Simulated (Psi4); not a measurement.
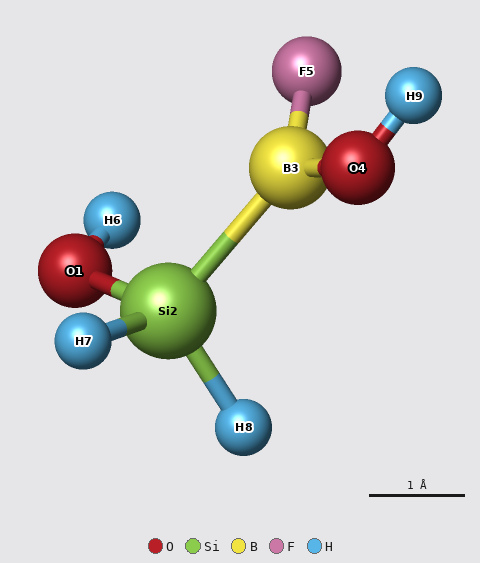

*The input geometry (ball-and-stick view, seen at a tilt; atoms are numbered from 1 in the order of the input).*

Bond lengths as drawn: B–F 1.34 Å, B–O 1.35 Å, B–Si 2.04 Å, H–O 0.96 Å, H–Si 1.48 to 1.49 Å and O–Si 1.65 Å.

**Energy and gradient calculation, with input and output: BSiH₄O₂F**

The run: energy and gradient calculation of BSiH₄O₂F. Method and program: HF/cc-pVTZ, RHF (Psi4 1.11).

The geometry comes from this level: PBE0-D4/def2-TZVP.

### Output
```
Psi4 1.11 release

gradient() will perform analytic gradient computation.

   => Loading Basis Set <=

    Name: CC-PVTZ
    Role: ORBITAL
    Keyword: BASIS

         ---------------------------------------------------------
                                   SCF
                              RHF Reference
                        1 Threads,   1525 MiB Core
         ---------------------------------------------------------

  ==> Geometry <==

    Molecular point group: c1
    Full point group: C1

    Geometry (in Angstrom), charge = 0, multiplicity = 1:

       Center              X                  Y                   Z               Mass
    ------------   -----------------  -----------------  -----------------  -----------------
         O            1.241340135156     0.484263674348     1.703852172507    15.994914619570
         SI           0.926440135156    -0.605636325652     0.501052172507    27.976926534650
         B           -0.612659864844     0.028163674348    -0.670047827493    11.009305360000
         O           -0.879159864844    -0.547436325652    -1.858147827493    15.994914619570
         F           -1.399659864844     1.031063674348    -0.249547827493    18.998403162730
         H            0.489840135156     0.932263674348     2.093752172507     1.007825032230
         H            2.182140135156    -0.745636325652    -0.277247827493     1.007825032230
         H            0.582140135156    -1.947436325652     1.057152172507     1.007825032230
         H           -1.642459864844    -0.168436325652    -2.310247827493     1.007825032230

  Running in c1 symmetry.

  Rotational constants: A =      0.23143  B =      0.07968  C =      0.06091 [cm^-1]
  Rotational constants: A =   6938.05847  B =   2388.71020  C =   1826.06606 [MHz]
  Nuclear repulsion =  215.356529037151603

  Charge       = 0
  Multiplicity = 1
  Electrons    = 48
  Nalpha       = 24
  Nbeta        = 24

  ==> Algorithm <==

  SCF Algorithm Type is DF.
  DIIS enabled.
  MOM disabled.
  Fractional occupation disabled.
  Guess Type is SAD.
  Energy threshold   = 1.00e-08
  Density threshold  = 1.00e-08
  Integral threshold = 1.00e-12

  ==> Primary Basis <==

  Basis Set: CC-PVTZ
    Blend: CC-PVTZ
    Number of shells: 76
    Number of basis functions: 210
    Number of Cartesian functions: 239
    Spherical Harmonics?: true
    Max angular momentum: 3

   => Loading Basis Set <=

    Name: (CC-PVTZ AUX)
    Role: JKFIT
    Keyword: DF_BASIS_SCF

  ==> Integral Setup <==

  DFHelper Memory: AOs need 0.181 GiB; user supplied 1.118 GiB.
  SCF_SUBTYPE=INCORE selected. In-core MEM_DF algorithm will be used.
  Using in-core AOs.

  ==> MemDFJK: Density-Fitted J/K Matrices <==

    J tasked:                   Yes
    K tasked:                   Yes
    wK tasked:                   No
    Memory [MiB]:              1144
    Algorithm:                 Core
    Schwarz Cutoff:           1E-12
    Mask sparsity (%):       7.5646
    Fitting Condition:        1E-10

   => Auxiliary Basis Set <=

  Basis Set: (CC-PVTZ AUX)
    Blend: CC-PVTZ-JKFIT
    Number of shells: 177
    Number of basis functions: 557
    Number of Cartesian functions: 669
    Spherical Harmonics?: true
    Max angular momentum: 4

  Minimum eigenvalue in the overlap matrix is 1.0803396780E-03.
  Reciprocal condition number of the overlap matrix is 1.8937083150E-04.
    Using symmetric orthogonalization.

  ==> Pre-Iterations <==

  SCF Guess: Superposition of Atomic Densities via on-the-fly atomic UHF (no occupation information).

   -------------------------
    Irrep   Nso     Nmo
   -------------------------
     A        210     210
   -------------------------
    Total     210     210
   -------------------------

  ==> Iterations <==

                           Total Energy        Delta E     RMS |[F,P]|

   @DF-RHF iter SAD:  -564.03957557868875   -5.64040e+02   0.00000e+00
   @DF-RHF iter   1:  -565.22128467441803   -1.18171e+00   3.10996e-03 ADIIS/DIIS
   @DF-RHF iter   2:  -565.33534029157067   -1.14056e-01   2.00025e-03 ADIIS/DIIS
   @DF-RHF iter   3:  -565.38928044339468   -5.39402e-02   2.05600e-04 ADIIS/DIIS
   @DF-RHF iter   4:  -565.39099225576490   -1.71181e-03   6.26146e-05 DIIS
   @DF-RHF iter   5:  -565.39112577332071   -1.33518e-04   1.95605e-05 DIIS
   @DF-RHF iter   6:  -565.39113869665994   -1.29233e-05   6.22383e-06 DIIS
   @DF-RHF iter   7:  -565.39114010218020   -1.40552e-06   1.06901e-06 DIIS
   @DF-RHF iter   8:  -565.39114016795384   -6.57736e-08   2.62963e-07 DIIS
   @DF-RHF iter   9:  -565.39114017159613   -3.64230e-09   6.80586e-08 DIIS
   @DF-RHF iter  10:  -565.39114017187944   -2.83308e-10   1.64026e-08 DIIS
   @DF-RHF iter  11:  -565.39114017189729   -1.78488e-11   4.27480e-09 DIIS
  Energy and wave function converged.

  ==> Post-Iterations <==

    Orbital Energies [Eh]
    ---------------------

    Doubly Occupied:

       1A    -68.787118     2A    -26.306444     3A    -20.594336
       4A    -20.554401     5A     -7.677665     6A     -6.133102
       7A     -4.239762     8A     -4.239456     9A     -4.239231
      10A     -1.619404    11A     -1.392441    12A     -1.338976
      13A     -0.805917    14A     -0.760640    15A     -0.747775
      16A     -0.709066    17A     -0.685346    18A     -0.628293
      19A     -0.587325    20A     -0.556452    21A     -0.551110
      22A     -0.544584    23A     -0.458281    24A     -0.426106

    Virtual:

      25A      0.112322    26A      0.124877    27A      0.143980
      28A      0.181744    29A      0.196252    30A      0.212133
      31A      0.239438    32A      0.246829    33A      0.288643
      34A      0.310926    35A      0.330049    36A      0.356971
      37A      0.376269    38A      0.395262    39A      0.432732
      40A      0.454058    41A      0.478723    42A      0.488390
      43A      0.512623    44A      0.554313    45A      0.569271
      46A      0.601260    47A      0.655095    48A      0.671968
      49A      0.701079    50A      0.721472    51A      0.738152
      52A      0.793318    53A      0.794697    54A      0.811344
      55A      0.833223    56A      0.852068    57A      0.869645
      58A      0.886488    59A      0.930934    60A      0.946955
      61A      0.971182    62A      0.997062    63A      1.010879
      64A      1.070834    65A      1.075392    66A      1.082445
      67A      1.101326    68A      1.149461    69A      1.161452
      70A      1.192785    71A      1.205745    72A      1.220464
      73A      1.281073    74A      1.292001    75A      1.304346
      76A      1.343848    77A      1.395639    78A      1.410562
      79A      1.464234    80A      1.482311    81A      1.503913
      82A      1.534719    83A      1.554855    84A      1.567019
      85A      1.580626    86A      1.624587    87A      1.636457
      88A      1.648040    89A      1.691035    90A      1.740250
      91A      1.796191    92A      1.841484    93A      1.857909
      94A      1.876626    95A      1.929079    96A      2.019761
      97A      2.037684    98A      2.061654    99A      2.075636
     100A      2.117092   101A      2.144364   102A      2.194782
     103A      2.234371   104A      2.285896   105A      2.311452
     106A      2.364147   107A      2.388026   108A      2.402991
     109A      2.424994   110A      2.498318   111A      2.587227
     112A      2.600360   113A      2.648680   114A      2.691406
     115A      2.700235   116A      2.798041   117A      2.827975
     118A      2.846478   119A      2.941315   120A      2.986141
     121A      3.021876   122A      3.117863   123A      3.192692
     124A      3.247602   125A      3.280603   126A      3.366795
     127A      3.379425   128A      3.520907   129A      3.532005
     130A      3.556006   131A      3.564424   132A      3.586990
     133A      3.631459   134A      3.637715   135A      3.660924
     136A      3.763284   137A      3.866705   138A      3.923799
     139A      3.925518   140A      3.946265   141A      3.984804
     142A      4.021900   143A      4.029413   144A      4.120750
     145A      4.133805   146A      4.147376   147A      4.147851
     148A      4.201798   149A      4.222043   150A      4.289369
     151A      4.327809   152A      4.341080   153A      4.383845
     154A      4.430418   155A      4.471333   156A      4.499967
     157A      4.565448   158A      4.605548   159A      4.635031
     160A      4.851809   161A      4.884139   162A      4.974875
     163A      4.990167   164A      5.015123   165A      5.296685
     166A      5.410672   167A      5.444661   168A      5.546758
     169A      5.663589   170A      5.703567   171A      5.833710
     172A      5.841077   173A      5.921330   174A      5.922902
     175A      5.968900   176A      6.063932   177A      6.082669
     178A      6.186130   179A      6.938858   180A      6.973560
     181A      7.032123   182A      7.041081   183A      7.054570
     184A      7.079547   185A      7.083706   186A      7.137134
     187A      7.169437   188A      7.199144   189A      7.239972
     190A      7.241544   191A      7.374779   192A      7.406195
     193A      7.492787   194A      7.519434   195A      7.558966
     196A      7.567263   197A      7.603649   198A      7.625842
     199A      7.764799   200A      7.790237   201A      7.878639
     202A      8.304228   203A      8.978305   204A      9.037386
     205A      9.397368   206A      9.533468   207A      9.548771
     208A     11.847396   209A     12.014335   210A     12.702389

    Final Occupation by Irrep:
              A
    DOCC [    24 ]
    NA   [    24 ]
    NB   [    24 ]

  @DF-RHF Final Energy:  -565.39114017189729

   => Energetics <=

    Nuclear Repulsion Energy =            215.3565290371516028
    One-Electron Energy =               -1212.3288800756322416
    Two-Electron Energy =                 431.5812108665833193
    Total Energy =                       -565.3911401718972911

Computation Completed

Properties will be evaluated at   0.000000,   0.000000,   0.000000 [a0]

Properties computed using the SCF density matrix

 Multipole Moments:

 ------------------------------------------------------------------------------------
     Multipole            Electronic (a.u.)      Nuclear  (a.u.)        Total (a.u.)
 ------------------------------------------------------------------------------------

 L = 1.  Multiply by 2.5417464519 to convert [e a0] to [Debye]
 Dipole X            :         -4.2618767            3.4374619           -0.8244148
 Dipole Y            :          2.9602948           -2.8216325            0.1386623
 Dipole Z            :         -1.7371840            1.4127673           -0.3244166
 Magnitude           :                                                    0.8967347

 ------------------------------------------------------------------------------------

	total time  =          3 seconds =       0.05 minutes

         ------------------------------------------------------------
                                   SCF GRAD
         ------------------------------------------------------------

  ==> Geometry <==

    Molecular point group: c1
    Full point group: C1

    Geometry (in Angstrom), charge = 0, multiplicity = 1:

       Center              X                  Y                   Z               Mass
    ------------   -----------------  -----------------  -----------------  -----------------
         O            1.241340135156     0.484263674348     1.703852172507    15.994914619570
         SI           0.926440135156    -0.605636325652     0.501052172507    27.976926534650
         B           -0.612659864844     0.028163674348    -0.670047827493    11.009305360000
         O           -0.879159864844    -0.547436325652    -1.858147827493    15.994914619570
         F           -1.399659864844     1.031063674348    -0.249547827493    18.998403162730
         H            0.489840135156     0.932263674348     2.093752172507     1.007825032230
         H            2.182140135156    -0.745636325652    -0.277247827493     1.007825032230
         H            0.582140135156    -1.947436325652     1.057152172507     1.007825032230
         H           -1.642459864844    -0.168436325652    -2.310247827493     1.007825032230

  Nuclear repulsion =  215.356529037151603

  ==> Basis Set <==

  Basis Set: CC-PVTZ
    Blend: CC-PVTZ
    Number of shells: 76
    Number of basis functions: 210
    Number of Cartesian functions: 239
    Spherical Harmonics?: true
    Max angular momentum: 3

  ==> DFJKGrad: Density-Fitted SCF Gradients <==

    Gradient:                    1
    J tasked:                  Yes
    K tasked:                  Yes
    wK tasked:                  No
    Integrals threads:           1
    Memory [MiB]:             1144
    Schwarz Cutoff:          1E-12
    Fitting Condition:       1E-10

   => Auxiliary Basis Set <=

  Basis Set: (CC-PVTZ AUX)
    Blend: CC-PVTZ-JKFIT
    Number of shells: 177
    Number of basis functions: 557
    Number of Cartesian functions: 669
    Spherical Harmonics?: true
    Max angular momentum: 4

  -Total Gradient:
     Atom            X                  Y                   Z
    ------   -----------------  -----------------  -----------------
       1        0.019411523112    -0.004593691114    -0.003119893387
       2       -0.008481271550     0.000955316657    -0.006375389981
       3        0.009369614400    -0.006110997889     0.004040019862
       4        0.018172952264    -0.014527595687     0.002711770832
       5       -0.006221454608     0.009580323636     0.005494038609
       6       -0.016838675048     0.008733882048     0.007188737494
       7        0.002760591741    -0.000191133149    -0.001245852492
       8       -0.000621432568    -0.003234547108     0.000651352811
       9       -0.017551847741     0.009388442601    -0.009344783745

	total time  =          3 seconds =       0.05 minutes
```

### Standard output
```
gradient / Eh bohr^-1
[[ 0.019412 -0.004594 -0.00312 ]
 [-0.008481  0.000955 -0.006375]
 [ 0.00937  -0.006111  0.00404 ]
 [ 0.018173 -0.014528  0.002712]
 [-0.006221  0.00958   0.005494]
 [-0.016839  0.008734  0.007189]
 [ 0.002761 -0.000191 -0.001246]
 [-0.000621 -0.003235  0.000651]
 [-0.017552  0.009388 -0.009345]]
energy = -565.3911401719 Eh
```

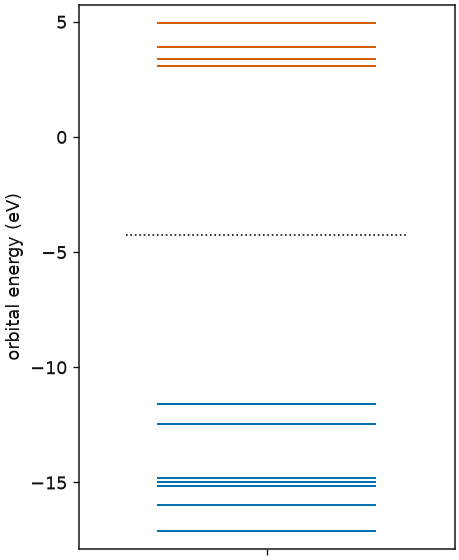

*Orbital energies near the frontier; the dotted line parts filled from empty levels, and levels within 0.02 eV of each other stand side by side.*

Highest filled −11.59 eV, lowest empty 3.06 eV, 14.65 eV apart.

This output came from the following input.

### Input (run.py)
```python
import psi4

psi4.set_memory(1600000000)
psi4.set_num_threads(1)
psi4.set_output_file('output.dat', False)

geom = psi4.geometry("""
0 1
O      1.152500     0.650100     1.703000
Si     0.837600    -0.439800     0.500200
B     -0.701500     0.194000    -0.670900
O     -0.968000    -0.381600    -1.859000
F     -1.488500     1.196900    -0.250400
H      0.401000     1.098100     2.092900
H      2.093300    -0.579800    -0.278100
H      0.493300    -1.781600     1.056300
H     -1.731300    -0.002600    -2.311100
symmetry c1
""")

psi4.set_options({
    'basis': 'cc-pVTZ',
    'scf_type': 'df',
    'level_shift': 0.5,
})

E, wfn = psi4.gradient("hf", molecule=geom, return_wfn=True)
print('gradient / Eh bohr^-1')
print(E.np.round(6))
print(f'energy = {wfn.energy():.10f} Eh')
```

Launched with:
```bash
python run.py
```

### Summary

| quantity | value |
| --- | --- |
| outcome | converged |
| total energy | −565.391140 hartree |
| basis functions | 210 |
| largest force | 1.204 eV/Å |
| HOMO | −11.59 eV |
| LUMO | 3.06 eV |
| dipole moment | 2.28 D |
| hardware | 1 thread of Intel Xeon (Sapphire Rapids), 16 GiB of memory available, shared host |
| wall time | 7.2 s |
| peak memory | 0.49 GiB |
